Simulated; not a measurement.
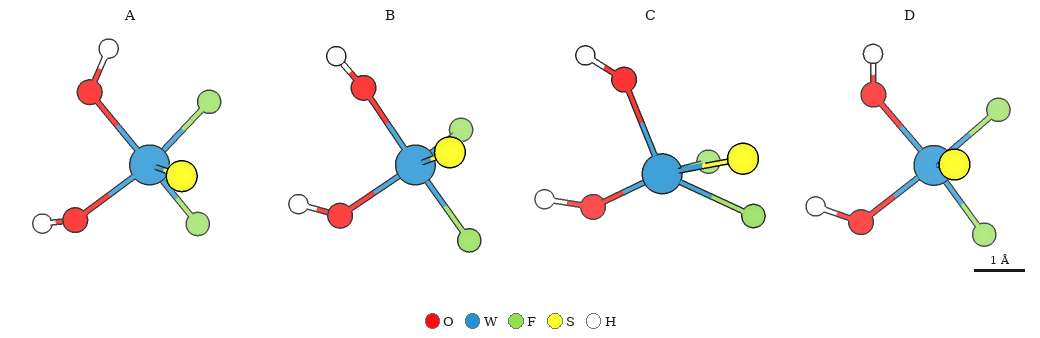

4 geometries from one relaxation of WH2SO2F2 (coarse preliminary run), in shuffled order. A ball-and-stick model, seen at a tilt.

The start comes from a force field.

Computed with RKS PBE-D4/def2-SVP. (force threshold 0.03 eV/Å; at most 200 steps)

### Put them in the order of the run, from the start to the converged end.

C, B, D, A. They are steps 0, 5, 15, 36, at +7.015 eV, +0.659 eV, +0.117 eV relative to the last. After 29 accepted moves (36 points after the start) the energy has fallen by 7.015 eV. The largest force component goes from 4.7 to 0.015 eV/Å. The line search rejected the trial steps at points 11, 14, 18, 22, 25, 29, 35 of the run, counted from 0. The forces were under the threshold at step 34 (counted from 0), but the run went on from there. The largest move after the best rigid fit is that of an F atom, 1.45 Å. Largest moves by element: F 1.45 Å, H 1.05 Å, O 0.95 Å, S 0.95 Å, W 0.40 Å. Among the contacts that change: F–S 2.063 → 3.267 Å, F–W 2.061 → 1.889 Å, O–W 2.044 → 1.884 Å, O–W 2.074 → 1.916 Å. Among the angles between lasting bonds that change: O–W–F 79.2° → 153.9°, O–W–S 168.6° → 102.9°, F–W–S 57.8° → 108.3°.

A run of the calculation behind this (8 atoms in its input) needed 58 s (wall time) on 4 threads of Arm Neoverse V2. Command: `dft run in.yaml --threads 4 --pin off --events-out ev --progress --plain --max-ram 11315MiB`. The host was shared, so the time is rough. The program was a development build.
